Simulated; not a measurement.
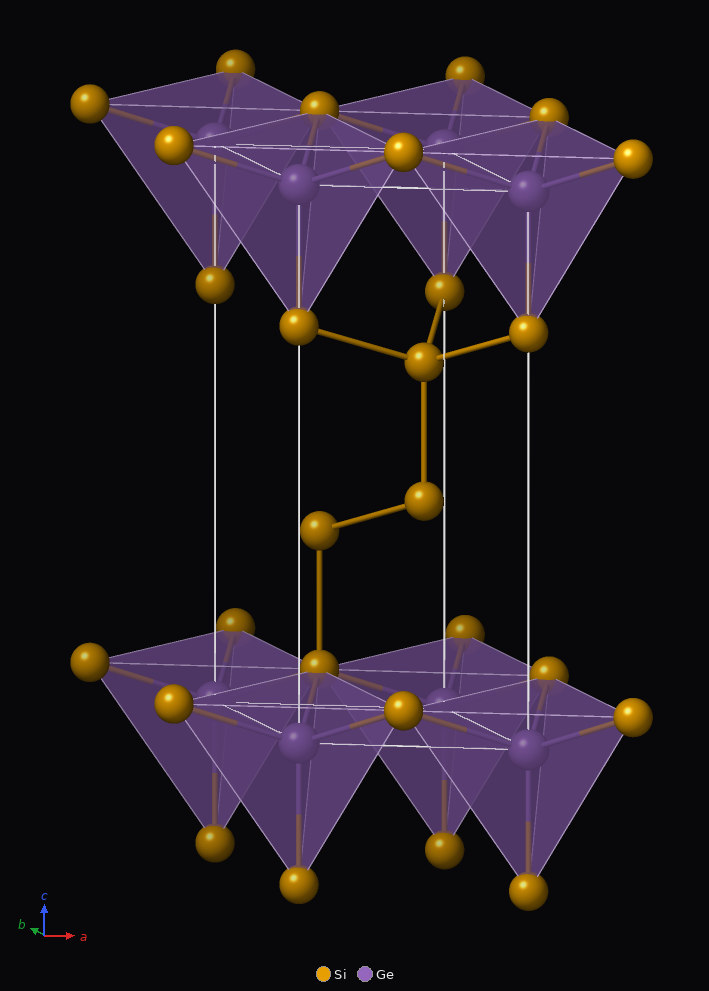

We look at a polyhedral model of the crystal slightly off an axis. The parallelepiped is the conventional unit cell. A few atoms beyond the faces are included.

Si$_{5}$Ge, space group P3m1 (No. 156), a = 3.873 Å, b = 3.873 Å, c = 9.485 Å, α = 90.00°, β = 90.00°, γ = 120.00°. Starting structure: a structure type filled with these elements by a generator (whether the compound takes this form wasn't checked). Earlier steps of the study, as a rule a relaxation of our own, may have changed the cell and positions, so they can lie some per cent off the listed ones. A calculation with the program used it as input.

This one geometry was computed with an electronic-structure code (DFT, plane waves, PAW) at five levels of theory: PBE with spin-orbit coupling, PBE0, r2SCAN, HSE06 and PBE. It was relaxed beforehand with r2SCAN.

Which level gives the highest pressure at this volume, and what does that say about its equilibrium volume?

Answer. Highest: PBE with spin-orbit coupling (1.7 GPa) and PBE (1.7 GPa), which points to the largest equilibrium volume. Lowest, with the smallest volume: PBE0 (-0.2 GPa), r2SCAN (0.0 GPa) and HSE06 (0.0 GPa). Levels within 0.5 GPa of each other can't be told apart.

How does the band gap change with the level of theory?

Answer. PBE with spin-orbit coupling: a gap of 0.50 eV, indirect; PBE: a gap of 0.58 eV, indirect; r2SCAN: a gap of 0.73 eV, indirect; HSE06: a gap of 1.09 eV, indirect; PBE0: a gap of 1.72 eV, indirect.

Collect the results in a table.

Answer.
| level | cutoff (eV) | k-mesh of the run's cell | gap (eV) | pressure (GPa) |
| --- | --- | --- | --- | --- |
| PBE with spin-orbit coupling | 420 | 12×12×4 | 0.50 | 1.7 |
| PBE0 | 420 | 6×6×2 | 1.72 | -0.2 |
| r2SCAN | 500 | 12×12×4 | 0.73 | 0.0 |
| HSE06 | 420 | 6×6×2 | 1.09 | 0.0 |
| PBE | 420 | 12×12×4 | 0.58 | 1.7 |

Gaps are taken on the k-mesh, the band path or extra points of each run.

Time and hardware: 5 timed runs behind this (inputs of 6 atoms) needed 15 s to 2.2 min of wall time each (median 62 s), on 4 threads of Arm Neoverse N1. Of these: PBE band structure, 15 s; r2SCAN single point, 24 s; PBE0 single point, 2.2 min; HSE06 single point, 2.2 min. Launch command: `dft run input.yaml --threads 4 --pin off --max-ram 6451MiB --backend cpu --events-out ev --progress --plain --runs-dir out`. The times give a sense of scale, and aren't a controlled comparison. The hosts were shared with other jobs. The program was a development build.
